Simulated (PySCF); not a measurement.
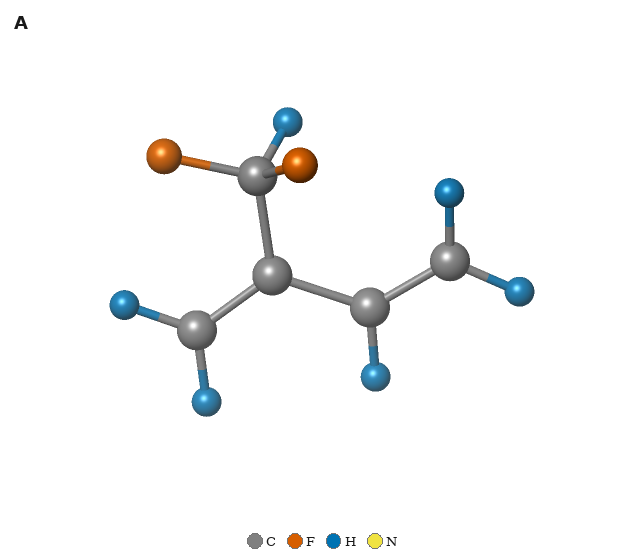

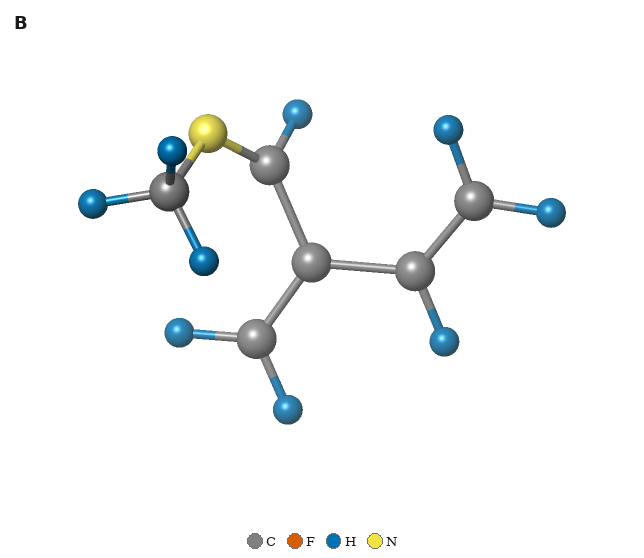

Two related species, optimised with PBE0-D3(BJ)/def2-SVP; properties computed with PySCF 2.14.0. Both: charge 0, singlet.

Question: What are A and B?

Answer: A is C5H6F2 (C=CC(=C)C(F)F), B is C6H9N (C=CC(=C)/C=N\C).

Compare them. With ωB97X-D/def2-SVPD: dipole moment (D), HOMO–LUMO gap (eV), HOMO energy (Kohn–Sham orbital) (eV), lowest vertical singlet excitation (eV), mean static polarisability (bohr³).

```
                               quantity      A      B
                      dipole moment (D)   2.10   1.92
                     HOMO–LUMO gap (eV)   9.45   9.24
   HOMO energy (Kohn–Sham orbital) (eV)  −9.03  −8.81
lowest vertical singlet excitation (eV)   5.88   4.61
     mean static polarisability (bohr³)   66.2   84.7
```

Each is one conformer, and no frequency run is at hand to confirm it as a minimum.

Wall times with 13 to 16 atoms in the input: TDDFT wB97X-D/def2-SVPD (2 runs), 82 to 94 s each; PBE0-D3(BJ)/def2-SVP geometry optimisation (2 runs), 2.1 to 2.4 min each. They ran on one thread (processor not recorded). The times give a sense of scale, and aren't a controlled comparison.
